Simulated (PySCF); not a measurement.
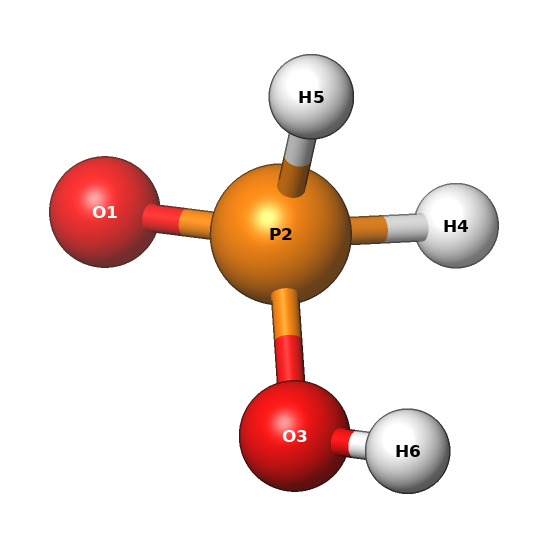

Atoms carry their numbers in the input. The geometry was computed by an optimisation with PBE0-D3(BJ)/def2-SVP. No frequency run is at hand to confirm it as a minimum.

What are the angles O1–P2–O3, O1–P2–H4, O1–P2–H5, O3–P2–H4, O3–P2–H5, H4–P2–H5, P2–O3–H6?

```
   angle  degrees
O1–P2–O3    113.9
O1–P2–H4    116.2
O1–P2–H5    116.2
O3–P2–H4    103.4
O3–P2–H5    103.3
H4–P2–H5    102.0
P2–O3–H6    114.7
```

Time and hardware: the PBE0-D3(BJ)/def2-SVP geometry optimisation behind this (6 atoms in its input) took 6 s of wall time on one thread (processor not recorded).
